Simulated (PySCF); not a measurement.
**NH3: NMR shifts at several levels of theory**

Aim: compute the NMR shifts of NH3 (`N`) at several levels, and see how far they spread and what each costs.

Programs: PySCF 2.14.0, with density-fitted response routines of our own. Each step states its level of theory. These are calculated values for one molecule in the gas phase, unless marked as measured. Atoms count from 0, in the outputs and in this text.

## Step 1: The molecule as given

4 atoms, charge 0, multiplicity 1; geometry from: GFN2-xTB.

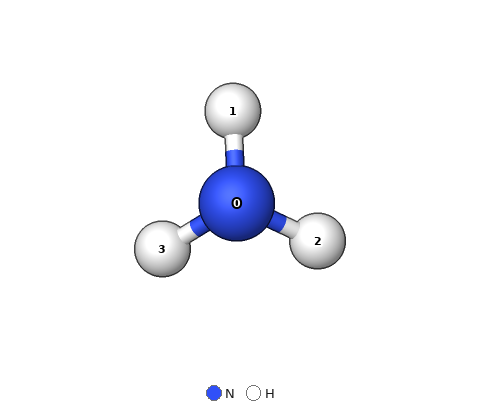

As it starts; nitrogen blue, hydrogen white, atoms numbered.

## Step 2: Shielding tensors: PBE0/6-31G

The job: settings as JSON, then the geometry in Å.

```
{"job": {"kind": "nmr", "xc": "PBE0", "basis": "6-31G", "pop": false}, "charge": 0, "multiplicity": 1}
N      0.005567     0.002694     0.269341
H      0.924501    -0.196064    -0.106804
H     -0.630350    -0.700539    -0.086466
H     -0.289484     0.898682    -0.098925
```

Method: GIAO PBE0/6-31G NMR shielding, non-relativistic, gas phase.

The run is started by

```bash
$ OMP_NUM_THREADS=1 python probes_run.py task.json out
```

The driver reads the jobs from task.json and runs them one after another.

Standard output:

```text
coarse grid: 2928 points
cycle   1  E = -56.4376322481  dE = -6.112e-02  |g| = 3.704e-01  |ddm| = 1.452e+00
cycle   2  E = -56.4250893245  dE =  1.254e-02  |g| = 4.471e-01  |ddm| = 5.866e-01
cycle   3  E = -56.4690349531  dE = -4.395e-02  |g| = 7.019e-03  |ddm| = 3.173e-01
cycle   4  E = -56.4690473367  dE = -1.238e-05  |g| = 4.838e-04  |ddm| = 7.916e-03
cycle   5  E = -56.4690474263  dE = -8.958e-08  |g| = 2.651e-05  |ddm| = 1.134e-03
final grid: 27112 points
cycle   6  E = -56.4583425220  dE = -1.916e-06  |g| = 5.385e-03  |ddm| = 6.967e-03
cycle   7  E = -56.4583391144  dE =  3.408e-06  |g| = 6.770e-03  |ddm| = 8.504e-03
cycle   8  E = -56.4583489288  dE = -9.814e-06  |g| = 5.399e-05  |ddm| = 4.479e-03
cycle   9  E = -56.4583489301  dE = -1.326e-09  |g| = 2.350e-06  |ddm| = 1.504e-04
cycle  10  E = -56.4583489301  dE = -7.191e-12  |g| = 2.588e-07  |ddm| = 1.641e-05
converged SCF energy = -56.4583489301

GIAO shielding tensors (ppm)
atom      isotropic    diamagn.    paramagn.     s11        s22        s33       span
  0 N      263.260     317.603     -54.343    233.348    278.204    278.228     44.880
  1 H       33.329      30.685       2.644     27.576     29.018     43.393     15.818
  2 H       33.326      30.684       2.642     27.574     29.015     43.388     15.814
  3 H       33.327      30.684       2.643     27.575     29.016     43.390     15.815
```

Wall time 0.2 s (1 thread, shared host).

The references, computed at this level on geometries of the same kind, shield at (ppm): 1H TMS 33.07, 15N NH3 263.3. Their shielding less the atom's gives the shift. The references are single molecules in the gas phase, so shifts against H2O, NH3, PH3, H3PO4 or CFCl3 are not on the usual liquid scales and can be off by tens of ppm. This molecule is itself the reference for 15N, where its shift is zero by definition. Atoms listed in one row are averaged.

| atoms | environment | σ (ppm) | δ (ppm) |
| --- | --- | --- | --- |
| H1, H2, H3 | hydrogen on a nitrogen | 33.33 | -0.26 |
| N0 | nitrogen bonded to 3 H | 263.3 | 0.0 |

## Step 3: NMR shieldings: PBE0/6-31G*

The job: settings as JSON, then the geometry in Å.

```
{"job": {"kind": "nmr", "xc": "PBE0", "basis": "6-31G*", "pop": false}, "charge": 0, "multiplicity": 1}
N      0.005567     0.002694     0.269341
H      0.924501    -0.196064    -0.106804
H     -0.630350    -0.700539    -0.086466
H     -0.289484     0.898682    -0.098925
```

Level: GIAO PBE0/6-31G* NMR shielding, non-relativistic, gas phase.

Standard output:

```text
coarse grid: 2928 points
cycle   1  E = -56.4554690687  dE = -7.937e-02  |g| = 3.798e-01  |ddm| = 1.446e+00
cycle   2  E = -56.4436190665  dE =  1.185e-02  |g| = 4.462e-01  |ddm| = 5.739e-01
cycle   3  E = -56.4868828117  dE = -4.326e-02  |g| = 1.900e-02  |ddm| = 3.186e-01
cycle   4  E = -56.4869588319  dE = -7.602e-05  |g| = 1.095e-03  |ddm| = 1.554e-02
cycle   5  E = -56.4869590895  dE = -2.576e-07  |g| = 1.850e-04  |ddm| = 1.194e-03
final grid: 27112 points
cycle   6  E = -56.4760529951  dE = -3.793e-06  |g| = 5.502e-03  |ddm| = 7.214e-03
cycle   7  E = -56.4760495975  dE =  3.398e-06  |g| = 6.889e-03  |ddm| = 8.775e-03
cycle   8  E = -56.4760596718  dE = -1.007e-05  |g| = 7.664e-05  |ddm| = 4.585e-03
cycle   9  E = -56.4760596734  dE = -1.624e-09  |g| = 1.596e-05  |ddm| = 9.971e-05
cycle  10  E = -56.4760596735  dE = -8.535e-11  |g| = 1.236e-06  |ddm| = 3.501e-05
converged SCF energy = -56.4760596735

GIAO shielding tensors (ppm)
atom      isotropic    diamagn.    paramagn.     s11        s22        s33       span
  0 N      261.429     318.280     -56.850    233.573    275.348    275.367     41.794
  1 H       32.780      30.059       2.721     27.172     28.285     42.884     15.712
  2 H       32.777      30.058       2.720     27.171     28.282     42.879     15.709
  3 H       32.778      30.058       2.720     27.171     28.282     42.880     15.709
```

Wall time 0.2 s (1 thread, shared host).

This run: δ N0 0.0, H1 -0.37 ppm (means over like atoms).

## Step 4: Shielding tensors: PBE0/6-311+G(2d,p)

The job: settings as JSON, then the geometry in Å.

```
{"job": {"kind": "nmr", "xc": "PBE0", "basis": "6-311+G(2d,p)", "pop": false}, "charge": 0, "multiplicity": 1}
N      0.005567     0.002694     0.269341
H      0.924501    -0.196064    -0.106804
H     -0.630350    -0.700539    -0.086466
H     -0.289484     0.898682    -0.098925
```

With the program's defaults for keys left out, this is: GIAO PBE0/6-311+G(2d,p) NMR shielding, non-relativistic, gas phase.

Standard output:

```text
coarse grid: 2928 points
cycle   1  E = -56.4857523292  dE = -8.840e-02  |g| = 3.688e-01  |ddm| = 1.098e+00
cycle   2  E = -56.4607214686  dE =  2.503e-02  |g| = 5.091e-01  |ddm| = 5.367e-01
cycle   3  E = -56.5160710789  dE = -5.535e-02  |g| = 1.722e-02  |ddm| = 3.083e-01
cycle   4  E = -56.5161276010  dE = -5.652e-05  |g| = 3.336e-03  |ddm| = 1.600e-02
cycle   5  E = -56.5161296188  dE = -2.018e-06  |g| = 2.896e-04  |ddm| = 2.023e-03
final grid: 27112 points
cycle   6  E = -56.5109467582  dE = -9.705e-06  |g| = 5.463e-03  |ddm| = 9.180e-03
cycle   7  E = -56.5109417200  dE =  5.038e-06  |g| = 7.417e-03  |ddm| = 6.076e-03
cycle   8  E = -56.5109527323  dE = -1.101e-05  |g| = 1.289e-04  |ddm| = 3.607e-03
cycle   9  E = -56.5109527359  dE = -3.585e-09  |g| = 2.823e-05  |ddm| = 1.194e-04
cycle  10  E = -56.5109527361  dE = -2.301e-10  |g| = 3.472e-06  |ddm| = 3.440e-05
converged SCF energy = -56.5109527361

GIAO shielding tensors (ppm)
atom      isotropic    diamagn.    paramagn.     s11        s22        s33       span
  0 N      263.523     315.912     -52.389    232.792    278.880    278.897     46.105
  1 H       32.073      31.173       0.900     26.542     27.478     42.198     15.655
  2 H       32.069      31.172       0.897     26.540     27.474     42.193     15.653
  3 H       32.070      31.172       0.898     26.541     27.475     42.194     15.653
```

Wall time 0.4 s (1 thread, shared host).

In short: δ N0 0.0, H1 -0.09 ppm (means over like atoms).

## Step 5: NMR shieldings: PBE0/def2-SVP

The job: settings as JSON, then the geometry in Å.

```
{"job": {"kind": "nmr", "xc": "PBE0", "basis": "def2-SVP", "pop": false}, "charge": 0, "multiplicity": 1}
N      0.005567     0.002694     0.269341
H      0.924501    -0.196064    -0.106804
H     -0.630350    -0.700539    -0.086466
H     -0.289484     0.898682    -0.098925
```

Level: GIAO PBE0/def2-SVP NMR shielding, non-relativistic, gas phase.

Standard output:

```text
coarse grid: 2928 points
cycle   1  E = -56.4089253523  dE = -8.423e-02  |g| = 3.677e-01  |ddm| = 1.608e+00
cycle   2  E = -56.3969395781  dE =  1.199e-02  |g| = 4.387e-01  |ddm| = 5.823e-01
cycle   3  E = -56.4385641185  dE = -4.162e-02  |g| = 1.722e-02  |ddm| = 3.284e-01
cycle   4  E = -56.4386251023  dE = -6.098e-05  |g| = 1.760e-03  |ddm| = 1.456e-02
cycle   5  E = -56.4386257047  dE = -6.024e-07  |g| = 2.209e-04  |ddm| = 1.469e-03
final grid: 27112 points
cycle   6  E = -56.4404392292  dE = -4.234e-06  |g| = 5.279e-03  |ddm| = 8.341e-03
cycle   7  E = -56.4404360974  dE =  3.132e-06  |g| = 6.570e-03  |ddm| = 8.473e-03
cycle   8  E = -56.4404452125  dE = -9.115e-06  |g| = 4.586e-05  |ddm| = 4.646e-03
cycle   9  E = -56.4404452131  dE = -5.757e-10  |g| = 1.154e-05  |ddm| = 4.699e-05
converged SCF energy = -56.4404452131

GIAO shielding tensors (ppm)
atom      isotropic    diamagn.    paramagn.     s11        s22        s33       span
  0 N      271.960     307.103     -35.142    238.912    288.475    288.495     49.583
  1 H       32.027      30.744       1.282     26.300     27.356     42.424     16.123
  2 H       32.024      30.745       1.279     26.299     27.353     42.419     16.120
  3 H       32.025      30.744       1.281     26.300     27.354     42.420     16.121
```

Wall time 0.3 s (1 thread, shared host).

This run: δ N0 0.0, H1 -0.22 ppm (means over like atoms).

## Step 6: Shielding tensors: PBE0/def2-TZVP

The job: settings as JSON, then the geometry in Å.

```
{"job": {"kind": "nmr", "xc": "PBE0", "basis": "def2-TZVP", "pop": false}, "charge": 0, "multiplicity": 1}
N      0.005567     0.002694     0.269341
H      0.924501    -0.196064    -0.106804
H     -0.630350    -0.700539    -0.086466
H     -0.289484     0.898682    -0.098925
```

Method: GIAO PBE0/def2-TZVP NMR shielding, non-relativistic, gas phase.

Standard output:

```text
coarse grid: 2928 points
cycle   1  E = -56.4869956001  dE = -8.978e-02  |g| = 3.768e-01  |ddm| = 1.090e+00
cycle   2  E = -56.4659248536  dE =  2.107e-02  |g| = 5.009e-01  |ddm| = 4.816e-01
cycle   3  E = -56.5181570759  dE = -5.223e-02  |g| = 1.651e-02  |ddm| = 2.669e-01
cycle   4  E = -56.5182094437  dE = -5.237e-05  |g| = 3.171e-03  |ddm| = 1.181e-02
cycle   5  E = -56.5182113550  dE = -1.911e-06  |g| = 2.724e-04  |ddm| = 2.155e-03
final grid: 27112 points
cycle   6  E = -56.5130845157  dE = -1.063e-05  |g| = 5.672e-03  |ddm| = 1.002e-02
cycle   7  E = -56.5130797685  dE =  4.747e-06  |g| = 7.513e-03  |ddm| = 6.562e-03
cycle   8  E = -56.5130908740  dE = -1.111e-05  |g| = 1.240e-04  |ddm| = 3.678e-03
cycle   9  E = -56.5130908774  dE = -3.335e-09  |g| = 2.760e-05  |ddm| = 8.472e-05
cycle  10  E = -56.5130908776  dE = -2.227e-10  |g| = 3.242e-06  |ddm| = 3.854e-05
converged SCF energy = -56.5130908776

GIAO shielding tensors (ppm)
atom      isotropic    diamagn.    paramagn.     s11        s22        s33       span
  0 N      267.783     315.065     -47.282    233.844    284.744    284.762     50.917
  1 H       32.142      30.606       1.536     26.561     27.469     42.395     15.834
  2 H       32.138      30.605       1.533     26.560     27.465     42.390     15.831
  3 H       32.139      30.605       1.535     26.560     27.466     42.392     15.831
```

It took 0.5 s on 1 thread, shared host.

This run: δ N0 0.0, H1 -0.19 ppm (means over like atoms).

## Step 7: NMR shieldings: PBE0/cc-pVDZ

The job: settings as JSON, then the geometry in Å.

```
{"job": {"kind": "nmr", "xc": "PBE0", "basis": "cc-pVDZ", "pop": false}, "charge": 0, "multiplicity": 1}
N      0.005567     0.002694     0.269341
H      0.924501    -0.196064    -0.106804
H     -0.630350    -0.700539    -0.086466
H     -0.289484     0.898682    -0.098925
```

Method: GIAO PBE0/cc-pVDZ NMR shielding, non-relativistic, gas phase.

Standard output:

```text
coarse grid: 2928 points
cycle   1  E = -56.4529088534  dE = -7.068e-02  |g| = 3.794e-01  |ddm| = 3.080e+00
cycle   2  E = -56.4404383158  dE =  1.247e-02  |g| = 4.512e-01  |ddm| = 1.091e+00
cycle   3  E = -56.4842449654  dE = -4.381e-02  |g| = 1.613e-02  |ddm| = 6.138e-01
cycle   4  E = -56.4843013734  dE = -5.641e-05  |g| = 1.704e-03  |ddm| = 2.161e-02
cycle   5  E = -56.4843019483  dE = -5.749e-07  |g| = 2.472e-04  |ddm| = 2.425e-03
final grid: 27112 points
cycle   6  E = -56.4851816072  dE = -4.688e-06  |g| = 5.519e-03  |ddm| = 2.153e-02
cycle   7  E = -56.4851783408  dE =  3.266e-06  |g| = 6.849e-03  |ddm| = 1.680e-02
cycle   8  E = -56.4851881566  dE = -9.816e-06  |g| = 6.350e-05  |ddm| = 9.331e-03
cycle   9  E = -56.4851881578  dE = -1.141e-09  |g| = 1.568e-05  |ddm| = 1.220e-04
cycle  10  E = -56.4851881578  dE = -7.903e-11  |g| = 1.403e-06  |ddm| = 2.949e-05
converged SCF energy = -56.4851881578

GIAO shielding tensors (ppm)
atom      isotropic    diamagn.    paramagn.     s11        s22        s33       span
  0 N      275.252     307.776     -32.523    242.249    291.744    291.764     49.515
  1 H       32.076      30.930       1.146     26.391     27.474     42.362     15.971
  2 H       32.073      30.931       1.142     26.390     27.471     42.358     15.968
  3 H       32.074      30.929       1.144     26.390     27.472     42.359     15.969
```

Run time: 0.3 s. Hardware: 1 thread, shared host.

Key values: δ N0 0.0, H1 -0.33 ppm (means over like atoms).

(Continued in part 2 of 2.)
